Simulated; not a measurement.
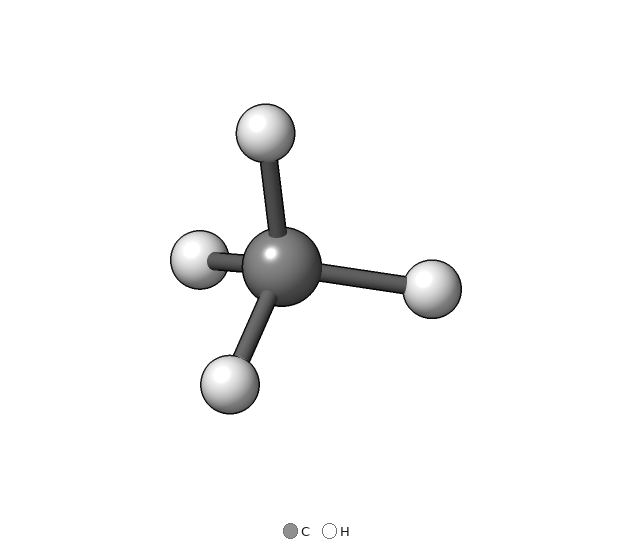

Sticks follow a distance rule. Harmonic vibrations computed with RKS PBE0-D4/def2-TZVP at a stationary point of the same level.

### How many imaginary frequencies does it have?

A minimum: no imaginary frequency, and the lowest mode lies at 1326 cm⁻¹.

### How many vibrational modes are there, and where do they lie?

9 modes: 1326, 1326, 1326, 1551, 1551, 3047, 3168, 3168, 3168 cm⁻¹.

Time and hardware: the PBE0-D4/def2-TZVP vibrational analysis behind this (5 atoms in its input) needed 1.4 s of wall time on 4 threads of Arm Neoverse V1. The host was shared with other jobs. The program was a development build.
